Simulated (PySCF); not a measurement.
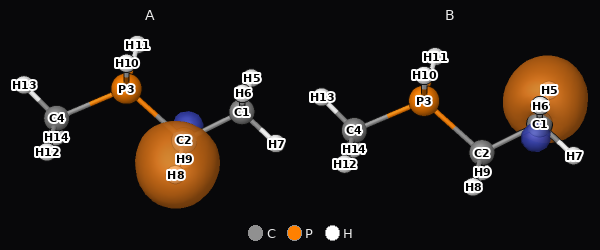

C3H10P, charge +1, SMILES `CC[PH2+]C`. Intrinsic bond orbitals (IBO), occupied; each surface holds about 80 % of the orbital's density. Energies are diagonal elements of the Fock matrix.

PySCF calculation, ωB97X/def2-SVP, gas phase; geometry: GFN2-xTB. No frequency check shows the geometry to be a minimum. GFN2-xTB bond lengths at metals and heavier atoms can be off by up to 0.1 Å and shapes distorted, which carries into these values.

Cartesian coordinates (Å):

```
C1       2.2311    0.0816   -0.0001
C2       0.9109   -0.6895    0.0000
P3      -0.4988    0.4492    0.0001
C4      -2.1042   -0.3655   -0.0001
H5       2.3220    0.7100   -0.8837
H6       2.3219    0.7103    0.8837
H7       3.0622   -0.6185    0.0001
H8       0.8320   -1.3308    0.8847
H9       0.8321   -1.3312   -0.8841
H10     -0.4049    1.2854    1.0886
H11     -0.4047    1.2849   -1.0892
H12     -2.2006   -0.9923    0.8887
H13     -2.9036    0.3772   -0.0002
H14     -2.2005   -0.9927   -0.8885
```

Identify each orbital.

By panel:
- A: σ bond C2–H8 (C2 59 %, H8 40 %; −21.6 eV)
- B: σ bond C1–H5 (C1 57 %, H5 42 %; −20.5 eV)

How do all the valence pairs divide up?

13 pairs: 13 σ bonds.

Run time: 11 s on 1 thread of Intel(R) Xeon(R) Platinum 8488C (Sapphire Rapids), with other jobs on the host, peak memory 0.49 GiB.
